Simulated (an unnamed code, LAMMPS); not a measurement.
# Relaxing amorphous 35La2O3-65GeO2 (mol %) (96 atoms), part 2 of 3

How does amorphous 35La2O3-65GeO2 (mol %) (96 atoms) relax, and what do bonds, charges and levels look like afterwards?

unnamed code; Kohn-Sham DFT, PBE, PAW (set soft_2), plane waves.

The cell: 18 La, 17 Ge and 61 O. The quench rate of 50 K/ps is orders of magnitude faster than experiment. The starting topology of bonds comes from the classical model. The Brillouin zone is sampled at Γ only, in a cell whose shortest periodic width is 12 Å. The levels lack spin–orbit coupling.

So far. Step 3 (Single point at the start): Neighbours are counted within 3.19 Å (O-La), 2.27 Å (O-Ge).

**4. Relaxation**

The atoms are relaxed in the fixed cell, aiming at the force tolerance of the input.

Contents of input.yaml:

```yaml
crystal:
  lattice:
    - [11.70239, 0.0, 0.0]
    - [0.0, 11.70239, 0.0]
    - [0.0, 0.0, 11.70239]
  atoms:
    [... the 96 atom lines of step 3 ...]
kpoints:
  mp_grid: { grid: [1, 1, 1] }
hamiltonian:
  xc: pbe
scf:
  occupations: { method: gaussian, width: 0.05 }
output:
  forces: true
relax:
  f_tol: 0.05
  max_steps: 120
```

On the command line:

```sh
> dft run input.yaml --threads 8 --pin off --max-ram 15872MiB --backend cpu --events-out ev --progress --plain --runs-dir out
```

Numbers of over 12 decimals in the logs are rounded to 6 here.

What it wrote:

```text
[...]
Crystal: 96 atoms, lattice volume = 1602.595 Å³
Basis set: ecut = 420 eV, 31439 PW (Γ), exchange–correlation on 160×160×160 points (8 copies of the dense FFT grid, shifted against one another)
Bands: 497, of which v1, the nominal top of the filled ones, is band 401 counted from 1 (400 counted from 0)
Symmetry: 1 space group operations
[...]
k-points: 1
[...]
SCF iter   1: F=—  HF=-220210.361545 eV  |F-HF|=—  |Δ(HF+E_count)|=         —  Δρ=3.12e-3  dr2=1.72e-1  ethr=1.77e-3  ⟨swp⟩=5.0  Hψ=2000  notcnv=0
[...]
SCF iter   6: F=-220210.360755 eV  HF=-220210.360746 eV  |F-HF|=9.39e-6  |Δ(HF+E_count)|=   6.98e-5  Δρ=4.61e-5  dr2=3.77e-5  ethr=7.79e-9  ⟨swp⟩=3.0  Hψ=1805  notcnv=0
SCF 1 converged in 6 iterations: F = -220210.360755 eV  dr2 = 3.77e-5
[...]
relax step   1: F+E_penalty+E_count = -220210.36075547 eV  Δ(F+E_penalty+E_count) = +0.000e0 eV  max|allowed force component| = 1.706e0 eV/Å  Δτ_max = 0.0000 Å  (6 SCF iters, dr2 threshold 6.25e-5 eV, accepted)
[...]
relax step   2: F+E_penalty+E_count = -220212.86833524 eV  Δ(F+E_penalty+E_count) = -2.508e0 eV  max|allowed force component| = 1.853e0 eV/Å  Δτ_max = 0.1954 Å  (8 SCF iters, dr2 threshold 1.00e-4 eV, accepted)
[...]
relax step   3: F+E_penalty+E_count = -220214.12165367 eV  Δ(F+E_penalty+E_count) = -1.253e0 eV  max|allowed force component| = 6.503e-1 eV/Å  Δτ_max = 0.1192 Å  (7 SCF iters, dr2 threshold 1.00e-4 eV, accepted)
relax step   4: F+E_penalty+E_count = -220214.93180600 eV  Δ(F+E_penalty+E_count) = -8.102e-1 eV  max|allowed force component| = 4.550e-1 eV/Å  Δτ_max = 0.2000 Å  (7 SCF iters, dr2 threshold 5.21e-5 eV, accepted)
relax step   5: F+E_penalty+E_count = -220215.35926466 eV  Δ(F+E_penalty+E_count) = -4.275e-1 eV  max|allowed force component| = 2.552e-1 eV/Å  Δτ_max = 0.1949 Å  (8 SCF iters, dr2 threshold 2.55e-5 eV, accepted)
relax step   6: F+E_penalty+E_count = -220215.57473517 eV  Δ(F+E_penalty+E_count) = -2.155e-1 eV  max|allowed force component| = 2.600e-1 eV/Å  Δτ_max = 0.2000 Å  (7 SCF iters, dr2 threshold 2.05e-5 eV, accepted)
relax step   7: F+E_penalty+E_count = -220215.81715472 eV  Δ(F+E_penalty+E_count) = -2.424e-1 eV  max|allowed force component| = 2.640e-1 eV/Å  Δτ_max = 0.1908 Å  (7 SCF iters, dr2 threshold 2.13e-5 eV, accepted)
relax step   8: F+E_penalty+E_count = -220215.98580273 eV  Δ(F+E_penalty+E_count) = -1.686e-1 eV  max|allowed force component| = 2.348e-1 eV/Å  Δτ_max = 0.1951 Å  (6 SCF iters, dr2 threshold 6.97e-5 eV, accepted)
relax step   9: F+E_penalty+E_count = -220216.05425498 eV  Δ(F+E_penalty+E_count) = -6.845e-2 eV  max|allowed force component| = 6.126e-1 eV/Å  Δτ_max = 0.1953 Å  (7 SCF iters, dr2 threshold 4.36e-5 eV, accepted)
relax step  10: F+E_penalty+E_count = -220216.27128386 eV  Δ(F+E_penalty+E_count) = -2.170e-1 eV  max|allowed force component| = 2.310e-1 eV/Å  Δτ_max = 0.2000 Å  (7 SCF iters, dr2 threshold 1.00e-4 eV, accepted)
relax step  11: F+E_penalty+E_count = -220216.30807460 eV  Δ(F+E_penalty+E_count) = -3.679e-2 eV  max|allowed force component| = 5.506e-1 eV/Å  Δτ_max = 0.2000 Å  (9 SCF iters, dr2 threshold 7.59e-6 eV, accepted)
relax step  12: F+E_penalty+E_count = -220216.36444168 eV  Δ(F+E_penalty+E_count) = -5.637e-2 eV  max|allowed force component| = 3.586e-1 eV/Å  Δτ_max = 0.0577 Å  (6 SCF iters, dr2 threshold 4.31e-5 eV, accepted)
relax step  13: F+E_penalty+E_count = -220216.42193001 eV  Δ(F+E_penalty+E_count) = -5.749e-2 eV  max|allowed force component| = 1.750e-1 eV/Å  Δτ_max = 0.2000 Å  (7 SCF iters, dr2 threshold 5.45e-5 eV, accepted)
relax step  14: F+E_penalty+E_count = -220216.44523190 eV  Δ(F+E_penalty+E_count) = -2.330e-2 eV  max|allowed force component| = 3.063e-1 eV/Å  Δτ_max = 0.1032 Å  (7 SCF iters, dr2 threshold 7.29e-6 eV, accepted)
relax step  15: F+E_penalty+E_count = -220216.46099554 eV  Δ(F+E_penalty+E_count) = -1.576e-2 eV  max|allowed force component| = 2.218e-1 eV/Å  Δτ_max = 0.2000 Å  (7 SCF iters, dr2 threshold 2.23e-5 eV, accepted)
relax step  16: F+E_penalty+E_count = -220216.48909754 eV  Δ(F+E_penalty+E_count) = -2.810e-2 eV  max|allowed force component| = 1.996e-1 eV/Å  Δτ_max = 0.2000 Å  (7 SCF iters, dr2 threshold 2.58e-5 eV, accepted)
relax step  17: F+E_penalty+E_count = -220216.45164600 eV  Δ(F+E_penalty+E_count) = +3.745e-2 eV  max|allowed force component| = 2.994e-1 eV/Å  Δτ_max = 0.2000 Å  (7 SCF iters, dr2 threshold 2.09e-5 eV, rejected (line search))
relax step  18: F+E_penalty+E_count = -220216.51316060 eV  Δ(F+E_penalty+E_count) = -2.406e-2 eV  max|allowed force component| = 7.919e-2 eV/Å  Δτ_max = 0.0889 Å  (10 SCF iters, accepted)
relax step  19: F+E_penalty+E_count = -220216.51410925 eV  Δ(F+E_penalty+E_count) = -9.486e-4 eV  max|allowed force component| = 5.613e-2 eV/Å  Δτ_max = 0.0876 Å  (9 SCF iters, accepted)
relax step  20: F+E_penalty+E_count = -220216.51767279 eV  Δ(F+E_penalty+E_count) = -3.564e-3 eV  max|allowed force component| = 5.410e-2 eV/Å  Δτ_max = 0.0493 Å  (9 SCF iters, accepted)
[...]
relax step  21: F+E_penalty+E_count = -220216.51891813 eV  Δ(F+E_penalty+E_count) = -1.245e-3 eV  max|allowed force component| = 2.048e-2 eV/Å  Δτ_max = 0.0199 Å  (8 SCF iters, accepted)
SCF converged after 8 iterations
Free energy (F): -220216.518918 eV
[...]
Internal energy: -220216.518918 eV  (E = F + TS)
E sigma→0 (E₀):  -220216.518918 eV
Fermi energy:    7.511557 eV
[...]
--- Forces (eV/Å), atoms counted from 1 ---
  atom   1  La    -0.00098084     0.00003114     0.00188279
  atom   2  La     0.00151042     0.00508274     0.00349893
  atom   3  La    -0.00109140    -0.00068649     0.00004338
  atom   4  La    -0.00341992    -0.00268622    -0.01176436
  atom   5  La     0.00265765     0.00040094     0.00022406
  atom   6  La    -0.00074021     0.00088863     0.00078011
  atom   7  La    -0.00026538     0.00448649    -0.00528393
  atom   8  La     0.00172248     0.00134856    -0.00056180
  atom   9  La     0.00491850    -0.01111079     0.00373084
  atom  10  La    -0.00150161     0.00264783     0.00436324
  atom  11  La    -0.00397992     0.00375848    -0.00679204
  atom  12  La     0.00014714     0.00690031     0.00281528
  atom  13  La    -0.01040038    -0.00552985     0.00450948
  atom  14  La     0.00174846     0.00248128     0.00074445
[...]
atom  95  O      0.00550475    -0.00274627     0.00029939
  atom  96  O     -0.00162650    -0.00128748    -0.00283232
  max |Σ_I F_I| component: 3.01e-5 eV/Å
--- Relaxed structure (21 steps of the walk, 20 accepted, 0 SCFs on fresh bases) ---
  F+E_penalty+E_count = -220216.51891813 eV   max|allowed force component| = 2.048e-2 eV/Å
  atoms:
    - { symbol: La, position: [0.472508, 0.628657, 0.709750] }
    - { symbol: La, position: [0.125589, 0.361663, 0.00359333] }
    - { symbol: La, position: [0.438681, 0.453646, 0.098556] }
    - { symbol: La, position: [0.485517, 0.727132, 0.309727] }
[...]
- { symbol: O, position: [0.781565, 0.948517, 0.184262] }
```

It took 2.9 min on 8 threads of Arm Neoverse V2, shared host; peak memory 2.4 GiB; 22 min of CPU time.

Relaxation path:

```
step  energy less that of the first step (eV)  largest force component (eV/Å)
   1                                   0.0000                          1.7063
   2                                  -2.5076                          1.8530
   3                                  -3.7609                          0.6503
   4                                  -4.5711                          0.4550
   5                                  -4.9985                          0.2552
   6                                  -5.2140                          0.2600
   7                                  -5.4564                          0.2640
   8                                  -5.6250                          0.2348
   9                                  -5.6935                          0.6126
  10                                  -5.9105                          0.2310
  11                                  -5.9473                          0.5506
  12                                  -6.0037                          0.3586
  13                                  -6.0612                          0.1750
  14                                  -6.0845                          0.3063
  15                                  -6.1002                          0.2218
  16                                  -6.1283                          0.1996
  17                                  -6.0909                          0.2994
  18                                  -6.1524                          0.0792
  19                                  -6.1534                          0.0561
  20                                  -6.1569                          0.0541
  21                                  -6.1582                          0.0205
```

Relaxation step 17 was tried and not accepted.

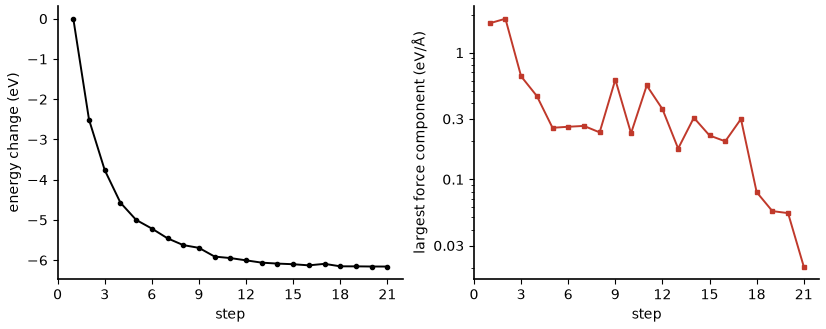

Energy and largest force along the relaxation.

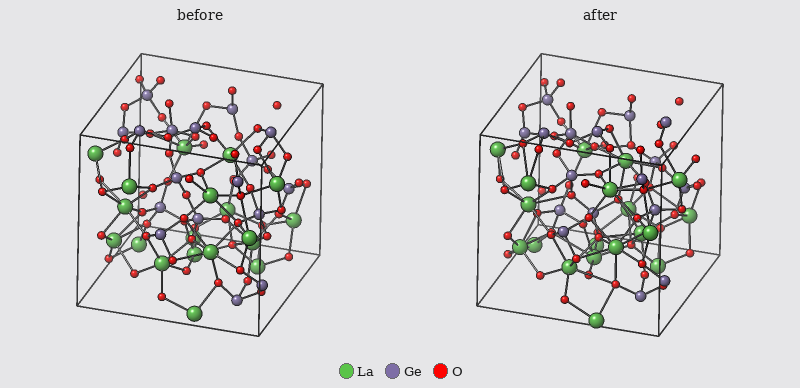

Before and after, at one scale. Bonds to atoms that aren't drawn are left out.

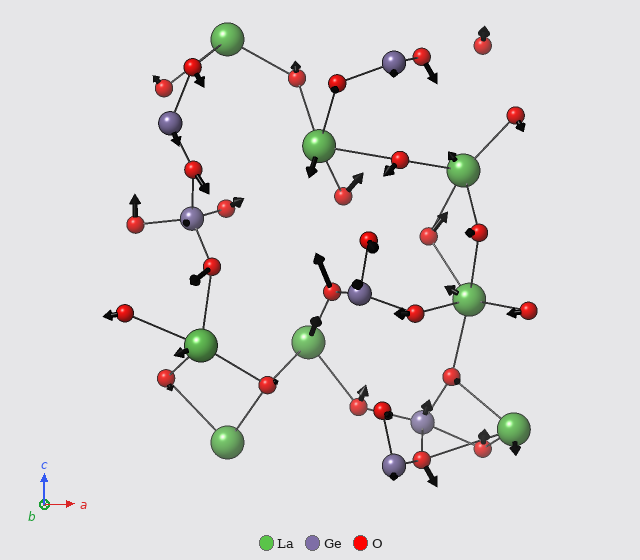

Displacements in the relaxation, scaled; the longest in the cell stands for 1.28 Å. Drawn is a slice 5 Å thick, seen along the normal of the ac plane. Bonds to atoms that aren't drawn are left out.

The atoms that moved most (Å):

```
atom      dx      dy      dz  length
 O74  -0.446  -0.637   1.019   1.282
 O68   0.510  -1.088   0.382   1.261
 O67  -0.464   0.852  -0.492   1.088
 O43   0.063  -0.941  -0.142   0.954
 La4   0.147  -0.671   0.583   0.901
 O85   0.107  -0.758  -0.097   0.771
Ge25   0.078  -0.307   0.677   0.747
 O47   0.326  -0.378  -0.519   0.720
```

The relaxation changed the energy by -64.1 meV/atom, and atoms moved by 0.50 Å r.m.s., 1.3 Å at most.

**5. Local order after relaxation**

Bonds before and after, by the cutoffs listed below:

```
pair  bonds before  bonds after  mean before (Å)  mean after (Å)  spread before (Å)  spread after (Å)
O-La           110          122            2.521           2.552              0.214             0.222
O-Ge            71           69            1.773           1.794              0.072             0.044
```

Density 4.88 g/cm³, 16.69 Å³ an atom.

g(r), total and by pair (bins of 0.2 Å):

```
r (Å)  total   O-O  O-La  O-Ge  La-La  La-Ge  Ge-Ge
 1.70   2.04  0.00  0.00  9.10   0.00   0.00   0.00
 1.90   0.94  0.00  0.00  4.17   0.00   0.00   0.00
 2.10   0.00  0.00  0.00  0.00   0.00   0.00   0.00
 2.30   0.84  0.00  3.52  0.00   0.00   0.00   0.00
 2.50   1.34  0.11  5.45  0.00   0.00   0.00   0.00
 2.70   0.90  1.43  1.13  0.16   0.00   0.00   0.57
 2.90   1.21  2.57  0.48  0.22   0.00   0.00   0.50
 3.10   1.41  2.91  0.43  0.26   0.00   0.41   1.37
 3.30   0.82  1.10  0.16  0.28   0.00   2.85   2.88
 3.50   0.73  0.91  0.24  0.91   0.00   1.33   0.35
 3.70   0.91  0.70  0.42  1.10   2.27   2.84   0.33
 3.90   1.07  0.68  0.68  1.14   3.83   3.29   0.87
 4.10   1.00  0.70  0.82  1.34   2.07   1.76   1.03
 4.30   0.98  0.69  1.09  1.41   1.52   0.67   0.97
 4.50   1.04  0.84  1.14  1.50   1.17   0.21   1.07
 4.70   1.09  1.00  1.43  1.20   0.73   0.47   0.61
 4.90   1.15  1.01  1.67  1.04   0.84   0.96   0.37
 5.10   0.93  0.95  1.19  0.68   0.61   0.79   1.18
 5.30   1.01  1.15  1.12  0.85   0.28   0.81   0.94
 5.50   1.00  1.11  1.03  0.99   0.39   0.62   1.00
 5.70   0.97  1.14  0.79  0.94   0.36   0.77   1.37
```

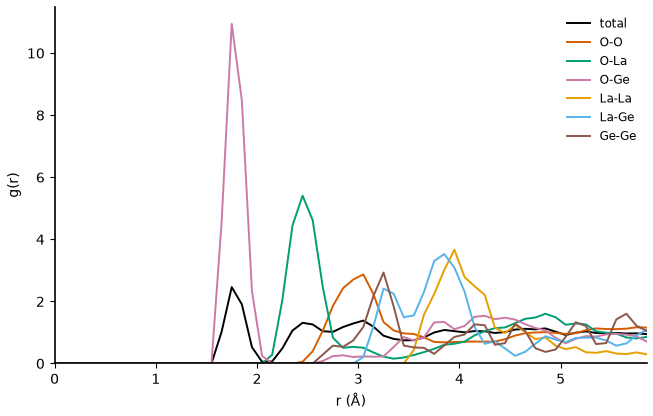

Pair distribution functions, lightly smoothed.

Bonds by pair of elements; cutoffs follow the first minimum of g(r), held within bounds set by covalent radii, and pairs that aren't listed don't count as bonded:

```
pair A-B  cutoff (Å)  bonds  mean length (Å)  spread (Å)  shortest (Å)  B about A  A about B
    O-La        3.33    122             2.55       0.222          2.24          2       6.78
    O-Ge        2.27     69             1.79       0.044          1.71       1.13       4.06
```

How many atoms have how many bonded neighbours:

```
element  mean  2   3   4  5  6  7  8
     Ge  4.06  0   0  16  1  0  0  0
     La  6.78  0   0   0  0  7  8  3
      O  3.13  7  39  15  0  0  0  0
```

Bond angles, per cent of each kind in bins of 5°:

```
angle (°)  O-La-O  Ge-O-La  O-Ge-O  La-O-La  Ge-O-Ge
    50–55     0.3      0.0     0.0      0.0      0.0
    55–60     2.0      0.0     0.0      0.0      0.0
    60–65     5.3      0.0     0.0      0.0      0.0
    65–70     6.2      0.0     0.0      0.0      0.0
    70–75    10.6      0.9     0.0      0.0      0.0
    75–80    10.9      0.9     0.0      1.1      0.0
    80–85     7.3      1.8     0.9      2.3      0.0
    85–90     5.9      3.6     2.8      2.3      0.0
    90–95     3.6      9.8     5.7      9.1      7.1
   95–100     4.5     10.7    11.3     15.9      7.1
  100–105     3.1      8.9    18.9     15.9      0.0
  105–110     3.4      5.4    17.0     11.4      7.1
  110–115     4.2      5.4    13.2     12.5      7.1
  115–120     3.6      5.4    14.2      9.1      7.1
  120–125     3.1     11.6    14.2      4.5     14.3
  125–130     2.8      8.9     0.0      1.1     21.4
  130–135     4.8      4.5     0.0      6.8     21.4
  135–140     5.3      8.0     0.0      4.5      0.0
  140–145     3.1      5.4     0.0      2.3      0.0
  145–150     3.4      3.6     0.0      1.1      7.1
  150–155     2.2      2.7     0.9      0.0      0.0
  155–160     1.7      1.8     0.0      0.0      0.0
  160–165     1.7      0.0     0.0      0.0      0.0
  165–170     0.3      0.9     0.9      0.0      0.0
  170–175     0.6      0.0     0.0      0.0      0.0
  175–180     0.3      0.0     0.0      0.0      0.0
```

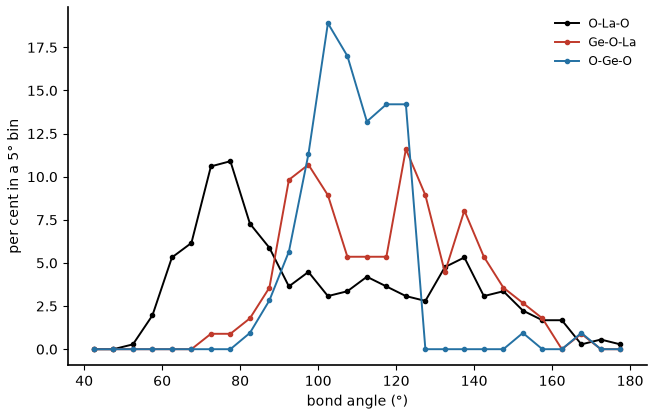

Distributions of the most common bond angles.

Bond angles (no mean is given where the spread exceeds 20°):

```
  angle  count  mean (°)  spread (°)
 O-La-O    357         -           -
Ge-O-La    112         -           -
 O-Ge-O    106       109          12
La-O-La     88       109          15
Ge-O-Ge     14       121        14.1
```

Oxygen atoms by the number of network formers (Si, P, Ge, B, Al, As, Ga) bound to them:

```
network formers bound to O  O atoms  per cent
                         0        6       9.8
                         1       41      67.2
                         2       14        23
```

Network units: each former by its oxygen neighbours and how many of them bridge to another former:

```
former  O neighbours  bridging O  atoms
    Ge             4           0      2
    Ge             4           1      5
    Ge             4           2      8
    Ge             4           3      1
    Ge             5           4      1
```

Bond length by coordination (bonds to H left out):

```
element  coordination  atoms  mean bond length (Å)
     Ge             4     16                  1.79
     Ge             5      1                  1.89
     La             6      7                   2.5
     La             7      8                  2.57
     La             8      3                  2.59
      O             2      7                  1.93
      O             3     39                  2.23
      O             4     15                  2.45
```

Counting bonds as in the table, 94 % of Ge atoms have 4, 44 % of La atoms have 7 and 64 % of O atoms have 3 bonded neighbours. Counting bonds to Ge alone, not to La, 23 % of the oxygens join two of these atoms and 67 % one; 10 % join none. The commonest Ge unit has 4 oxygens, 2 of them shared with other formers (8 of 17 atoms).

[end of part 2 of 3]

[Logs are printed without paths, hosts, clocks, repeated set-up lines and the standing remarks that a program may print on its own settings, such as how far it seeks lower states.]

[Hosts, paths, dates, database ids (printed as entryN), source tags and the programs' standing remarks are cut or masked in the printed files.]
